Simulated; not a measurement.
# C$_{6}$H$_{8}$FN: what the fields show

The calculation's input:

```
crystal:
  periodic: [false, false, false]
  atoms:
    - {symbol: C, position_ang: [0.344220, -0.733955, 2.521004]}
    - {symbol: C, position_ang: [0.793727, -0.622445, 1.130705]}
    - {symbol: C, position_ang: [1.765754, 0.581900, 0.946909]}
    - {symbol: C, position_ang: [0.825122, 1.740004, 0.594881]}
    - {symbol: C, position_ang: [-0.139822, 1.092845, -0.395606]}
    - {symbol: C, position_ang: [-0.405317, -0.314072, 0.166687]}
    - {symbol: F, position_ang: [0.510989, 0.969611, -1.631991]}
    - {symbol: "N", position_ang: [-0.020755, -0.798932, 3.632833]}
    - {symbol: H, position_ang: [1.289548, -1.579082, 0.867681]}
    - {symbol: H, position_ang: [2.399118, 0.761455, 1.835696]}
    - {symbol: H, position_ang: [2.427586, 0.371415, 0.083733]}
    - {symbol: H, position_ang: [0.262855, 2.074164, 1.493067]}
    - {symbol: H, position_ang: [1.332794, 2.621559, 0.157751]}
    - {symbol: H, position_ang: [-1.069107, 1.675965, -0.569129]}
    - {symbol: H, position_ang: [-1.371808, -0.355445, 0.704174]}
    - {symbol: H, position_ang: [-0.455831, -1.036022, -0.669970]}
basis:
  gaussian:
    orbitals: def2-SVPD
hamiltonian:
  xc: pbe0
output: {forces: true, orbitals: {seedname: orbitals}}
```

Launched as:

```sh
dft run input.yaml --threads 2 --pin off --max-ram 5220MiB --events-out events.jsonl --progress --plain --runs-dir runs
```

Geometry: PBE-D3(BJ)/def2-SVP.

All numbers below come from an electronic-structure code, isolated molecule in a Gaussian basis; Kohn-Sham density functional theory, functional PBE0.

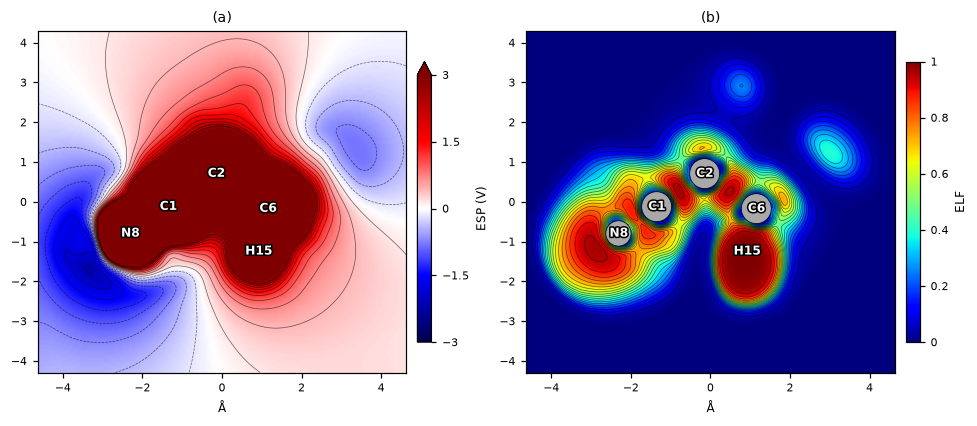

Figure 1. (a) molecular electrostatic potential; (b) electron localisation function on the plane of atoms C1, C2 and C6. Grey discs cover the atomic cores in the ELF map.

### What do the fields say about this system?

- The plane passes through C, N and H nuclei.
- C–N (1.17 Å): the ELF peaks at about 0.85 between the atoms; a multiple bond.
- C–C (1.47 Å): the ELF peaks at about 0.95 between the atoms (a covalent bond).
- C–H (1.11 Å): the ELF climbs to about 1 towards the hydrogen, as it does in any bond to H; a covalent bond by its length.
- C–C (1.57 Å): the ELF peaks at about 0.95 between the atoms: localised, covalent bonding.
- The ELF also peaks beside N8, away from the bonds: lone-pair regions.
- Outside the dense part of the molecule the potential is most negative (−2.2 V) near N8.

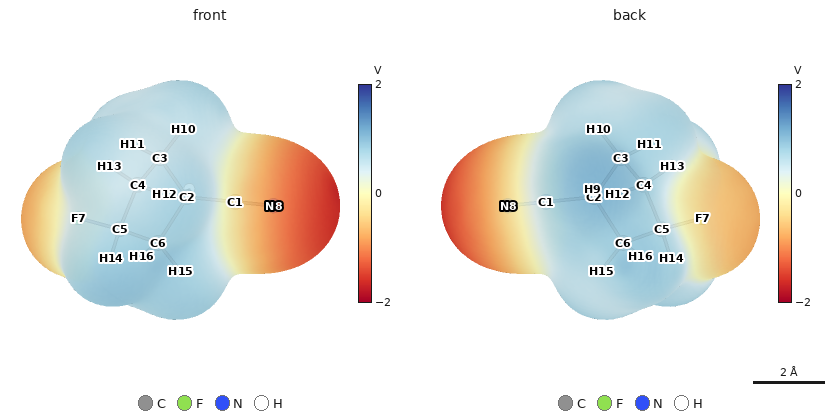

Figure 2. The molecular electrostatic potential painted on the density surface at 0.001 e/bohr³, seen from the front and from behind; the colour scale runs from red (negative) to blue (positive).

### Where is the surface potential most negative and most positive?

The most negative region (about −1.6 V) lies over N8, the most positive (about +1.1 V) over H9. N8 is the likeliest acceptor of a hydrogen bond.

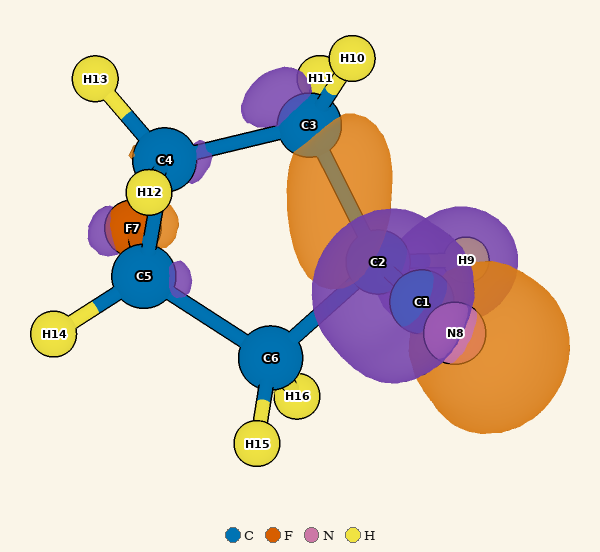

Figure 3. The HOMO−1 at ±0.15 Å⁻³ᐟ² (orange and purple are the two phases), seen at a tilt.

### Where does this orbital lie, and at what energy?

Its weight (Hirshfeld) is mainly on N8 (about 45 %), C1 (about 25 %) and C2 (about 10 %); π-bonding across N8–C1. Its energy is −9.27 eV.

Cost: the run behind this (16 atoms in its input) took 12 s on 2 threads of Arm Neoverse V1. The host was shared with other jobs. The program was a development build.
